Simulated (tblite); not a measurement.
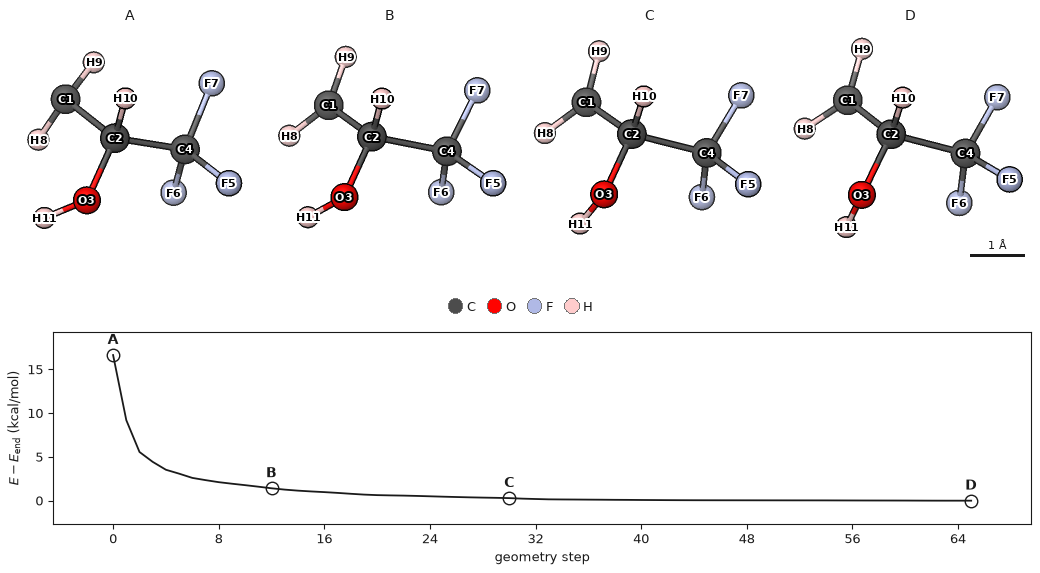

Frames of a relaxation of C3H4F3O (multiplicity 2), marked on the history of the run. A ball-and-stick model, seen from a free direction.

These are results of GFN2-xTB geometry optimisation, gas phase (tblite), not measurements. 

Question: What happens along the run?

Answer: Over 65 geometry steps the energy falls by 16.6 kcal/mol. The largest move after the best rigid fit is that of H11, 0.50 Å. Largest moves by element: H 0.50 Å, F 0.32 Å, O 0.15 Å, C 0.12 Å. Some distances before and after: C1–C2 1.533 → 1.471 Å, C2–C4 1.503 → 1.565 Å, C4–F7 1.387 → 1.338 Å, C1–H8 1.111 → 1.072 Å. Among the angles between lasting bonds that change: C2–C1–H8 107.9° → 120.0°, H8–C1–H9 108.7° → 120.0°, C2–O3–H11 117.7° → 109.9°. Groups turn about C2–O3 by about 40°. From step 0 to 12: H9 moves most (0.21 Å), energy −15.2 kcal/mol. From step 12 to 30: H11 moves most (0.28 Å), energy −1.12 kcal/mol. From step 30 to 65: H11 moves most (0.16 Å), energy −0.29 kcal/mol.

```csv
step,"E − E(0), kcal/mol"
0,0.00
1,-7.44
2,-11.08
3,-12.21
4,-13.11
5,-13.56
6,-14.04
7,-14.30
8,-14.53
9,-14.71
10,-14.87
13,-15.38
16,-15.67
19,-15.95
22,-16.07
24,-16.14
27,-16.26
30,-16.35
33,-16.49
36,-16.52
39,-16.55
42,-16.58
45,-16.60
48,-16.60
51,-16.61
53,-16.61
56,-16.62
59,-16.63
62,-16.64
65,-16.64
```

Time and hardware: the GFN2-xTB geometry optimisation behind this (11 atoms in its input) took 0.26 s of wall time on one thread of Arm Neoverse V1, with a peak memory of 0.18 GiB. The host was shared with other jobs.
